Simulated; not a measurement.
# LuBW3: one candidate of a structure search

The task: take a trial cell of LuBW3 to zero force and stress.

Method: DFT PBE, scalar-relativistic, plane waves, PAW.

**1. The starting structure**

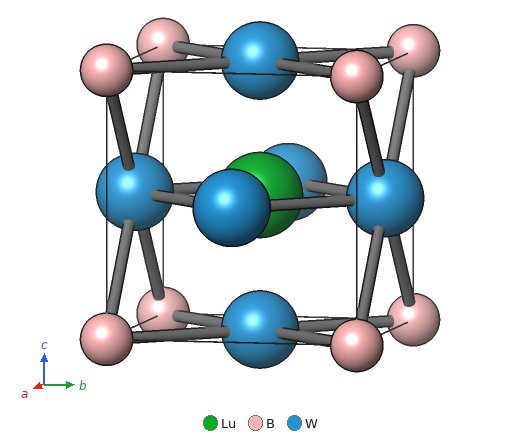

Start, viewed slightly off an axis; lutetium green, boron pink, tungsten blue. Atoms on the faces are drawn again on the opposite ones.

Coordinates:

```xyz
5
Lattice="4.0586 0.0000 0.0000 0.0000 4.1896 0.0000 0.0000 0.0000 4.4106" Properties=species:S:1:pos:R:3 pbc="T T T"
Lu    2.0293    2.0948    2.2053
B     0.0000    0.0000    0.0000
W     0.0000    2.0948    2.2053
W     2.0293    2.0948    0.0000
W     2.0293    0.0000    2.2053
```

The cell is invented: species swapped into a database cell of TiPbO3 (Pmmm, No. 47), with Lu on the Ti sites, B on the Pb sites and W on the O sites. The dimensions are guesses.

**2. A first look at the guess**

Contents of input.yaml:

```yaml
crystal:
  lattice:
    - [4.05863339, 0.0, 0.0]
    - [0.0, 4.18955704, 0.0]
    - [0.0, 0.0, 4.41055614]
  atoms:
    - { symbol: Lu, position: [0.5, 0.5, 0.5] }
    - { symbol: B, position: [0.0, 0.0, 0.0] }
    - { symbol: W, position: [0.0, 0.5, 0.5] }
    - { symbol: W, position: [0.5, 0.5, 0.0] }
    - { symbol: W, position: [0.5, 0.0, 0.5] }
basis:
  ecutwfc: 420
kpoints:
  mp_grid: { grid: [4, 4, 4] }
hamiltonian:
  xc: pbe
scf:
  occupations: { method: gaussian, width: 0.1 }
  lower_state_search: "off"
output:
  forces: true
  stress: true
  eigenvalues: true
```

The run is started by

```
$ dft run input.yaml --threads 1 --pin off --max-ram 2560MiB --backend cpu --events-out ev --progress --plain --runs-dir out
```

What it wrote (excerpt; [...] marks lines left out):

```text
Warning: RAYON_NUM_THREADS=1 ignored (pool sized by the plan → 1); use --threads N
[...]
Pseudopotentials: kind: paw
Pseudopotential: Lu, paw, valence charge 25, recommended cutoff 420 eV (normal), Lu.paw
Pseudopotential: B, paw, valence charge 3, recommended cutoff 420 eV (normal), B.paw
Pseudopotential: W, paw, valence charge 14, recommended cutoff 420 eV (normal), W.paw
Functional definition: PBE
[...]
Crystal: 5 atoms, lattice volume = 74.997 Å³
Basis set: ecut = 420 eV, 1449 PW (Γ), exchange–correlation on 60×60×60 points (8 copies of the dense FFT grid, shifted against one another)
Bands: 42, of which v1, the nominal top of the filled ones, is band 35 counted from 1 (34 counted from 0)
Symmetry: 8 space group operations
[...]
SCF converged after 9 iterations
Free energy (F): -46017.450444 eV
[...]
E sigma→0 (E₀):  -46017.437821 eV
Entropy (-TS):   -0.025245 eV (-5.049 meV/atom)
Fermi energy:    20.375724 eV
[...]
--- Forces (eV/Å), atoms counted from 1 ---
  atom   1  Lu    -0.00000000     0.00000000     0.00000000
  atom   2  B     -0.00000000     0.00000000     0.00000000
  atom   3  W      0.00000000     0.00000000     0.00000000
  atom   4  W      0.00000000     0.00000000     0.00000000
  atom   5  W      0.00000000    -0.00000000     0.00000000
[...]
--- Stress (GPa, compression-positive) ---
      117.099132      -0.000000       0.000000
       -0.000000      90.816965       0.000000
        0.000000       0.000000      49.396776
  P = ⅓ Tr σ = 85.7710 GPa (857.710 kbar)
--- Band table (eV; the first three rows and the last of 27) ---
[...]
```

It took 5.9 s on 1 thread of Arm Neoverse V2, shared host; peak memory 0.38 GiB.

The probe gives pressure 85.8 GPa, largest force 0.00 eV/Å, gap on this mesh none (metal). A guess like this is first relaxed loosely on the coarse mesh.

(Part 1 of 3 ends here.)
